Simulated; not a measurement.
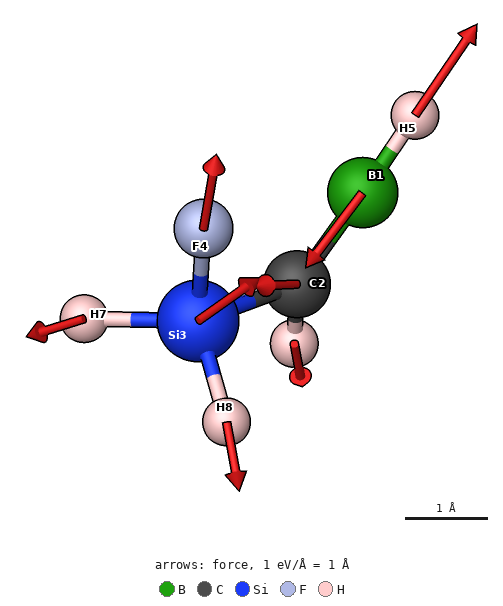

Starting geometry of CH4BFSi with the computed forces as red arrows. The picture is a ball-and-stick view, seen from a free direction.

The run was meant to prepare an end point of a later path (hydrogen shift) calculation, from a guessed geometry; whether the relaxed structure still is that end point isn't judged here.

Method: RKS PBE-D4/def2-SVP. Settings: no spin polarisation; force threshold 0.02 eV/Å; at most 50 steps.

Question: What follows when this structure is relaxed?

Answer: It isn't relaxed: the largest force vector, on an H atom, is 1.37 eV/Å. The final displacements have little in common with the starting forces (cosine between the two patterns 0.20). The F atom moves most after the best rigid fit: 0.29 Å. Largest moves by element: F 0.29 Å, H 0.27 Å, B 0.14 Å, C 0.12 Å, Si 0.06 Å. Near-neighbour distances that change, for instance: B–H 1.146 → 1.194 Å, H–Si 1.460 → 1.504 Å, F–Si 1.614 → 1.652 Å, C–Si 1.875 → 1.852 Å. Bond angles that change, for instance: B–C–Si 122.4° → 110.2°, Si–C–H 110.9° → 119.5°, F–Si–H 104.0° → 107.7°. The energy falls by 0.165 eV in 7 geometry steps. Largest force component: 1 eV/Å at the start, 0.02 eV/Å at the end. The run took 18 s on 1 thread of Arm Neoverse V2, with other jobs on the host, peak memory 0.14 GiB.
